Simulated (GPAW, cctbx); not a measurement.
# Structure factors of SnPt by PBE, LDA and r²SCAN

SnPt, hexagonal, space group P6₃/mmc (No. 194), with a = 3.789 Å and c = 6.786 Å. The same cell was run with PBE, LDA and r²SCAN in GPAW, and the bars show how far three structure factors of the conventional cell lie from those by PBE. The cell and the atoms were relaxed with PBE first. Core electrons are frozen as in free atoms, for r²SCAN as in those by PBE.

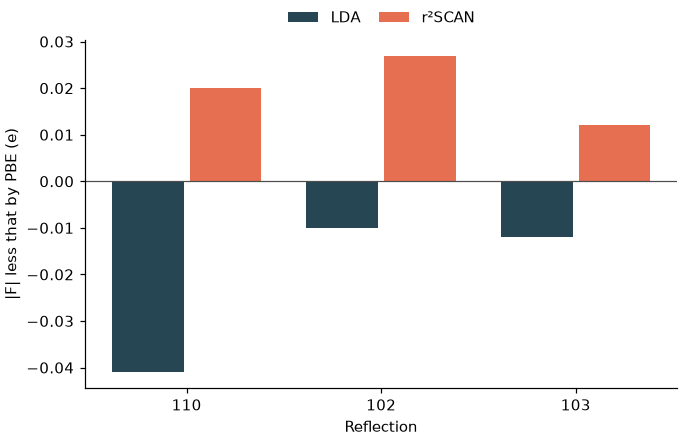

| functional | F(110) (e) | F(102) (e) | F(103) (e) |
| --- | --- | --- | --- |
| PBE | 195.477 | 144.209 | 105.192 |
| LDA | 195.436 | 144.199 | 105.180 |
| r²SCAN | 195.497 | 144.236 | 105.204 |

The largest difference is −0.041 e, by LDA on 110. For comparison, bonding itself changes |F| of 110 by −0.300 e with PBE, so the choice of functional is a small correction to it. The structure is taken as given: this run doesn't tell whether it is the form that the compound takes at room conditions.

Unless a measurement is named, the values are calculated.

What the underlying runs cost (SnPt), on shared hosts:

| program | run | level | atoms | k-mesh | cutoff | hardware | runs | wall time |
| --- | --- | --- | --- | --- | --- | --- | --- | --- |
| GPAW | SCF and density | PBE | 4 | 7×7×4 | 450 eV | 4 MPI ranks of Arm Neoverse N1 | 1 | 26 s |
| GPAW | SCF and density | LDA | 4 | 7×7×4 | 450 eV | 4 MPI ranks of Arm Neoverse N1 | 1 | 26 s |
| cctbx | structure factors | – | – | – | – | 1 thread of Arm Neoverse N1 | 2 | 0.44 to 0.48 s each |
| GPAW | SCF and density | r2SCAN | 4 | 7×7×4 | 450 eV | 4 MPI ranks of Arm Neoverse N1 | 1 | 65 s |

Each time is that of one step. Some steps read the files of earlier runs, which need not all be listed here.
